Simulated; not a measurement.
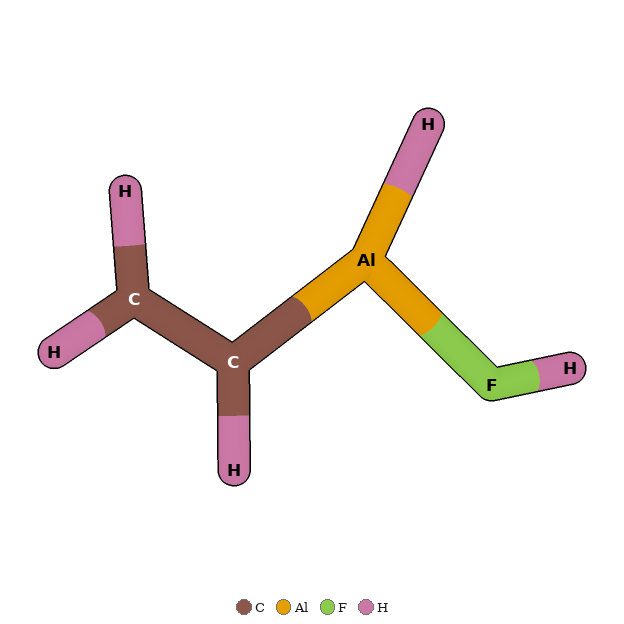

State: charge +1, singlet. The geometry was computed by an optimisation with PBE0-D4/def2-TZVP. No frequency run is at hand to confirm it as a minimum. Properties computed with RHF-CCSD(T), frozen core/def2-TZVPP.

> Estimate the T1 diagnostic.

0.012.

Cost: the CCSD(T)/def2-TZVPP run behind this (9 atoms in its input) needed 67 s of wall time on 2 threads of Arm Neoverse V2. The host was shared with other jobs. The program was a development build.
